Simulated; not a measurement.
Run report: GaCuSe2, single-point calculation

System: GaCuSe2 (R-3m, 4 atoms in the cell).
Method: DFT, PBE, plane waves, PAW, no spin polarisation.

The structure was built on a prototype by a generator; it need not be a known phase. The geometry comes from this level: r2SCAN. It belongs to a series of runs on one base structure; here: drawn settings. Figures and captions count atoms from 1; the log counts them from 0 in places.

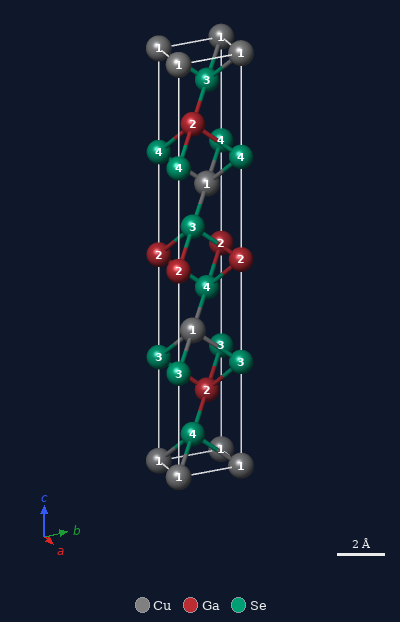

Figure 1. The input geometry (ball-and-stick view of the cell 3 times as large as that of the calculation, set on its symmetry axes, seen slightly off an axis; atoms are numbered from 1 in the order of the input). Near neighbours in the crystal (not all of them lie inside the picture): Cu has 6 Se at 2.61 Å; Ga has 6 Se at 2.64 Å; Se has 3 Cu at 2.61 Å and 3 Ga at 2.64 Å.

### Input
```yaml
crystal:
  lattice:
    - [1.8586133355, 1.0730709096, 6.0736081975]
    - [-1.8586133355, 1.0730709096, 6.0736081975]
    - [0.0, -2.1461418192, 6.0736081975]
  atoms:
    - { symbol: Cu, position: [1.0, 0.0, 0.0] }
    - { symbol: Ga, position: [0.5, 0.5, 0.5] }
    - { symbol: Se, position: [0.2513530218, 0.2513530218, 0.2513530218] }
    - { symbol: Se, position: [0.7486469782, 0.7486469782, 0.7486469782] }
kpoints:
  mp_grid: { grid: [6, 6, 6] }
hamiltonian:
  xc: pbe
scf:
  occupations: { method: fermi_dirac, width: 0.02 }
output:
  optics:
    e_range: [0, 30]
    de: 0.2
    sigma: 0.4
    scissors: 0
    scheme: fermi_dirac
    drude_damping: 0.1
    bands: scf
    kdotp_interpolation: "off"
```

Hardware: 4 threads of Arm Neoverse V2, 24 GiB of memory available, shared host.

Launch command:
```bash
dft run input.yaml --threads 4 --pin off --max-ram 3686MiB --backend cpu --events-out ev --progress --plain --runs-dir out
```

### What the program printed
```
basis.fft_grid_basis auto: the FFT boxes are laid along the combinations [[1, 0, -1], [0, 1, -1], [0, 0, 1]] of the cell's own vectors, 3.717, 3.717 and 6.442 Å long. The dense box has 25×25×45 points. Along the cell's own vectors, as sized, it would have 45×45×45, 3.24 times as many. Of the 12 symmetry operations that the crystal satisfies within crystal.symmetry.tolerance (time reversal apart; of a slab, those that keep its plane) the dense box along the cell's own vectors carries 12, and the one as laid loses 8 of those. basis.fft_grid_basis: typed keeps the cell's own vectors: state it where this run's energies or levels are differenced outside the engine with another run's, or held beside a run that keeps those vectors.
Engine: dft, aarch64-unknown-linux-gnu
Pseudopotentials: kind: paw
Pseudopotential: Cu, paw, valence charge 19, recommended cutoff 420 eV (normal), Cu.paw
Pseudopotential: Ga, paw, valence charge 13, recommended cutoff 420 eV (normal), Ga.paw
Pseudopotential: Se, paw, valence charge 16, recommended cutoff 420 eV (normal), Se.paw
Functional definition: PBE
  parameter kappa = 0.804
  parameter beta = 0.06672455060314922
  exchange = pbe_x(kappa = kappa, mu = beta*pi^2/3)
  correlation = pbe_c(beta = beta)
Crystal: 4 atoms, lattice volume = 72.680 Å³
Basis set: ecut = 420 eV, 1443 PW (Γ), FFT grids on a1−a3, a2−a3, a3
Bands: 39, of which v1, the nominal top of the filled ones, is band 32 counted from 1 (31 counted from 0)
Symmetry: 12 space group operations
Space group: R-3m (ITA 166), of the structure as read, at distance tolerance 4.2e-5 Å
k-points: 32 of 216
Non-local potential: Cu, projectors of the file, l = 0: 3, l = 1: 2, l = 2: 3, l = 3: 1
Non-local potential: Ga, projectors of the file, l = 0: 2, l = 1: 2, l = 2: 3, l = 3: 1
Non-local potential: Se, projectors of the file, l = 0: 2, l = 1: 2, l = 2: 3, l = 3: 1
PAW form: soft (Blöchl's): semilocal exchange-correlation on the pseudo side does not see the compensation charge
PAW one-centre angular grid: Cu, 590 points (default); XC on 64 Gauss nodes
PAW one-centre angular grid: Ga, 590 points (default); XC on 64 Gauss nodes
PAW one-centre angular grid: Se, 590 points (default); XC on 64 Gauss nodes
Initial density: superposition of atomic densities (neutral atoms: chi_scale 0, normalization atom), corrected by the library's trained network
Initial wavefunctions: pseudopotential atomic-orbital guess
Functional: x = pbe(κ = 0.804, μ = 0.2195149727645171), c = pbe(β = 0.06672455060314922)
SCF iter   1: F=—  HF=-21347.292072 eV  |F-HF|=—  |Δ(HF+E_count)|=         —  Δρ=3.84e-3  dr2=5.89e-3  ethr=1.77e-3  ⟨swp⟩=5.2  Hψ=4452  notcnv=0
preconditioner: auto → Kerker (q_TF=auto, 2.671 Å⁻¹)  [metal: Δε(μ)=0.044 eV  Ē_g=12.571 eV  σ=0.020 eV  W_gap=0.45  n_scr=28 (ndim 8)  ℏωp=26.1 eV  f_vac=0.006  D(μ)=2.72/eV (n_scr^D=22)]
SCF iter   2: F=—  HF=-21347.291642 eV  |F-HF|=—  |Δ(HF+E_count)|=   4.30e-4  Δρ=1.76e-3  dr2=1.63e-3  ethr=9.21e-6  ⟨swp⟩=2.0  Hψ=2142  notcnv=0  defer=59
SCF iter   3: F=—  HF=-21347.291447 eV  |F-HF|=—  |Δ(HF+E_count)|=   1.95e-4  Δρ=1.03e-3  dr2=5.56e-4  ethr=2.55e-6  ⟨swp⟩=2.2  Hψ=1632  notcnv=0  defer=59
SCF iter   4: F=—  HF=-21347.291337 eV  |F-HF|=—  |Δ(HF+E_count)|=   1.11e-4  Δρ=1.80e-4  dr2=3.50e-5  ethr=8.69e-7  ⟨swp⟩=2.0  Hψ=1510  notcnv=0  defer=59
SCF iter   5: F=—  HF=-21347.291342 eV  |F-HF|=—  |Δ(HF+E_count)|=   5.41e-6  Δρ=8.93e-5  dr2=1.31e-5  ethr=5.47e-8  ⟨swp⟩=2.2  Hψ=1809  notcnv=0  defer=59
SCF iter   6: F=—  HF=-21347.291341 eV  |F-HF|=—  |Δ(HF+E_count)|=   8.47e-7  Δρ=3.01e-5  dr2=1.65e-6  ethr=2.05e-8  ⟨swp⟩=2.4  Hψ=2052  notcnv=0  defer=59
SCF iter   7: F=—  HF=-21347.291339 eV  |F-HF|=—  |Δ(HF+E_count)|=   2.17e-6  Δρ=1.69e-5  dr2=6.33e-7  ethr=2.58e-9  ⟨swp⟩=2.0  Hψ=2080  notcnv=0  defer=59
SCF iter   8: F=—  HF=-21347.291339 eV  |F-HF|=—  |Δ(HF+E_count)|=   6.62e-8  Δρ=1.06e-5  dr2=1.12e-7  ethr=9.90e-10  ⟨swp⟩=2.0  Hψ=1743  notcnv=0  defer=59
SCF iter   9: F=—  HF=-21347.291339 eV  |F-HF|=—  |Δ(HF+E_count)|=   2.42e-8  Δρ=3.72e-6  dr2=1.52e-8  ethr=1.75e-10  ⟨swp⟩=2.0  Hψ=1757  notcnv=0  defer=59
SCF iter  10: F=—  HF=-21347.291339 eV  |F-HF|=—  |Δ(HF+E_count)|=   1.08e-9  Δρ=2.56e-6  dr2=3.88e-9  ethr=2.38e-11  ⟨swp⟩=2.1  Hψ=2068  notcnv=0  defer=59
SCF iter  11: F=—  HF=-21347.291339 eV  |F-HF|=—  |Δ(HF+E_count)|=  7.82e-10  Δρ=7.13e-7  dr2=3.03e-10  ethr=6.06e-12  ⟨swp⟩=2.1  Hψ=1626  notcnv=0  defer=59
SCF iter  12: F=—  HF=-21347.291339 eV  |F-HF|=—  |Δ(HF+E_count)|=  1.71e-10  Δρ=2.47e-7  dr2=4.44e-11  ethr=1.00e-12  ⟨swp⟩=2.0  Hψ=1511  notcnv=0  defer=59
SCF iter  13: F=-21347.291339 eV  HF=-21347.291339 eV  |F-HF|=1.46e-11  |Δ(HF+E_count)|=  2.18e-11  Δρ=1.22e-7  dr2=9.95e-12  ethr=1.00e-12  ⟨swp⟩=6.4  Hψ=4401  notcnv=0
SCF 1 converged in 13 iterations: F = -21347.291339 eV  dr2 = 9.95e-12
  greatest PAW one-centre occupation: 1.000 electrons in one spin orbital (limit 2), on the Cu atom at site 0 (counted from 0), in its partial waves of l = 0
```

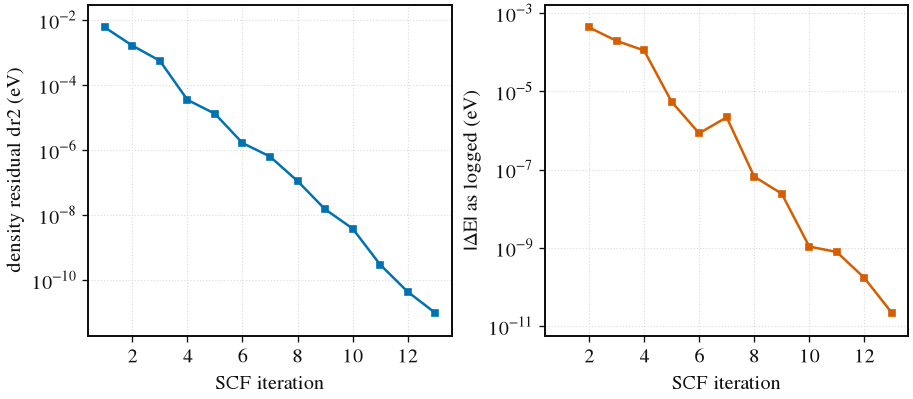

Figure 2. Convergence of the self-consistent field: density residual dr2 and size of the energy change against the SCF iteration. The residual falls at every step.

```
SCF converged after 13 iterations
Free energy (F): -21347.291339 eV
Harris-Foulkes:  -21347.291339 eV  (|F-HF|=1.46e-11)
Internal energy: -21347.287485 eV  (E = F + TS)
E sigma→0 (E₀):  -21347.289412 eV
Entropy (-TS):   -0.003854 eV (-0.963 meV/atom)
Fermi energy:    11.212905 eV
--- Per-component energies (eV) ---
  E_band       = -1144.209191
  E_kinetic    = 652.793214
  E_local      = -10976.662026  (includes V_loc(G=0)·N_el)
  E_nonlocal   = -366.841890
  E_hartree    = 5177.905226
  E_xc         = -366.073888
  E_vxc        = -368.697916  (∫ρ·V_xc dr)
  E_paw        = -7482.735136  (= ΣΔE_a)
  E_vpaw       = -440.610127  (= ΣTr[D̂ρ^β])
  E_aug_tail   = -0.001126  (compensation charges beyond the density's cutoff)
  E_ewald      = -7985.671859
  E_smearing   = -0.003854  (= −TS)
  E_closure    = 0.000000  (closes the sum)
  Σ components = -21347.291339   (vs F -21347.291339, Δ=0.00e0)
--- Band table (eV; the first three rows and the last of 32) ---
  k-point 0: bands = ["-100.8207", "-58.2374", "-58.2042", "-58.2042", "-36.5045", "-36.5045", "-36.5044", "-36.5044", "-36.5008", "-36.5008", "-36.5000", "-36.5000", "-36.4985", "-36.4982", "-3.6581", "-3.6581", "-3.6281", "-3.6031", "-3.6031", "-3.5154", "-1.9165", "3.8342", "8.0091", "8.0091", "8.9546", "8.9591", "8.9591", "10.2115", "10.2115", "10.2199", "11.2461", "11.2461", "11.3988", "13.9747", "15.3031", "15.3031", "17.5256", "19.4145", "19.4145"]
  k-point 1: bands = ["-100.8207", "-58.2374", "-58.2043", "-58.2042", "-36.5045", "-36.5044", "-36.5043", "-36.5042", "-36.5008", "-36.5007", "-36.5001", "-36.5000", "-36.4983", "-36.4981", "-3.7225", "-3.6521", "-3.6203", "-3.6091", "-3.5996", "-3.2267", "-1.7243", "4.1850", "7.3887", "7.9713", "8.0904", "8.8334", "8.9517", "9.1029", "9.4737", "10.1010", "10.4296", "10.7485", "13.1310", "14.1995", "15.9553", "16.2263", "17.6670", "18.1476", "19.3402"]
  k-point 2: bands = ["-100.8207", "-58.2374", "-58.2045", "-58.2043", "-36.5045", "-36.5044", "-36.5039", "-36.5039", "-36.5008", "-36.5005", "-36.5004", "-36.5001", "-36.4980", "-36.4979", "-3.8308", "-3.6468", "-3.6245", "-3.5991", "-3.5858", "-2.4619", "-1.4055", "4.6642", "6.1751", "6.3926", "7.7621", "8.1402", "8.8283", "8.9593", "9.2525", "9.7243", "10.1747", "10.2875", "12.2496", "13.8930", "16.4594", "17.3943", "17.4674", "18.4373", "19.4263"]
  k-point 31: bands = ["-100.8207", "-58.2374", "-58.2042", "-58.2042", "-36.5044", "-36.5044", "-36.5044", "-36.5044", "-36.5005", "-36.5005", "-36.5003", "-36.5003", "-36.4983", "-36.4983", "-3.6579", "-3.6579", "-3.6280", "-3.6030", "-3.6030", "-3.0068", "-2.6989", "5.7013", "6.6752", "8.0066", "8.0066", "8.9540", "8.9540", "9.2268", "10.2803", "10.2803", "11.0539", "11.0539", "13.5208", "14.2459", "16.2623", "16.2623", "17.2294", "18.1570", "18.1570"]
```

### File optics_head.txt
```
# E[eV]	eps2_interband_xx	eps2_interband_yy	eps2_interband_zz	eps2_interband_xy	eps2_interband_xz	eps2_interband_yz	eps1_interband_xx	eps1_interband_yy	eps1_interband_zz	eps1_interband_xy	eps1_interband_xz	eps1_interband_yz	eps2_xx	eps2_yy	eps2_zz	eps2_xy	eps2_xz	eps2_yz	eps1_xx	eps1_yy	eps1_zz	eps1
# format = dft-optics/6
# intraband_term = drude
# n_periodic_directions = 3
# eps1_interband_at_0(xx yy zz xy xz yz) = 35.479021 35.479021 19.549669 -0.000000 0.000000 0.000000
# k_sum = mesh_points (output.optics.kdotp_interpolation: off)
# f_sum_interband_n_eff(xx yy zz) = 13.650543 13.650543 12.734043
# f_sum_interband_n_eff_momentum_only(xx yy zz) = 12.929746 12.929746 12.130666
# fermi_ev = 11.212905
# fermi_mp_grid = 6 6 6
# fermi_mp_shift = 0 0 0
# occupation_method = fermi_dirac
# smearing_width_ev = 2e-2
# intraband_participation_number = 20.604832 of 216 mesh points
# intraband_mesh_spread = 2.330748
# drude_damping_ev = 1e-1
# drude_plasma_energy_squared_ev2(xx yy zz xy xz yz) = 39.633665 39.633665 2.932712 0.000000 -0.000000 0.000000
# drude_plasma_energy_ev(xx yy zz) = 6.295527 6.295527 1.712516
# intraband_mesh_error_estimate(xx yy zz lowest highest) = +0.890043 +0.890043 -0.904082 -0.904082 +0.890043
# f_sum_intraband_n_eff(xx yy zz) = 2.089128 2.089128 0.154586
# unresolved_interband_energy_squared_ev2(xx yy zz xy xz yz) = 1.139152 1.139152 -0.000000 0.000000 0.000000 0.000000
# f_sum_unresolved_interband_n_eff(xx yy zz) = 0.060046 0.060046 -0.000000
# f_sum_n_eff(xx yy zz) = 15.799717 15.799717 12.888629 of n_electrons = 64.000000
# loss_f_sum_n_eff(xx yy zz) = 15.798662 15.798662 12.888553
# perfect_screening_sum(xx yy zz) = 1.000000 1.000000 1.000000
# perfect_screening_sum_on_rows(xx yy zz) = 0.999989 0.999989 1.002015
# perfect_screening_limit(xx yy zz) = 1.000000 1.000000 1.000000
# the maxima of the summed bands' own loss function (the loss_summed_bands columns) are measured between the rows too: peak_sampling_summed_bands says what part of their heights the rows count for, and missed_extrema_summed_bands lists those of which they count for under four fifths, the half width
# peak_sampling_summed_bands_xx(least_part_sampled least_sampled_at_ev n_extrema n_missed) = 9.978556e-1 7.308213191862582 5 0
# peak_sampling_summed_bands_yy(least_part_sampled least_sampled_at_ev n_extrema n_missed) = 9.978556e-1 7.308213191862582 5 0
# peak_sampling_summed_bands_zz(least_part_sampled least_sampled_at_ev n_extrema n_missed) = 8.672841e-1 16.48479708960609 5 0
# n_bands = 39
# the loss_summed_bands columns' heights are not shown to be converged in n_bands (the SCF's count)
# valid_up_to_ev = 2.905500
# loss_band_truncation_warned_of = loss_summed_bands_xx loss_summed_bands_yy loss_summed_bands_zz
# evaluated_top_ev = 131.200000
# all_electron_strengths = true
```

### Key numbers

| quantity | value |
| --- | --- |
| outcome | converged |
| space group (tolerance 0.01 Å) | R-3m (166) |
| electrons treated | 64 |
| free energy | −21347.2913 eV |
| Fermi energy | 11.213 eV |
| band gap | none (metallic) |
| wall time | 2.2 s (CPU time 8.1 s) |
| peak memory | 0.43 GiB |

### Notes

Settings chosen away from the usual ones: drawn settings. Warnings of the run: the optical spectrum is taken on partly filled bands.
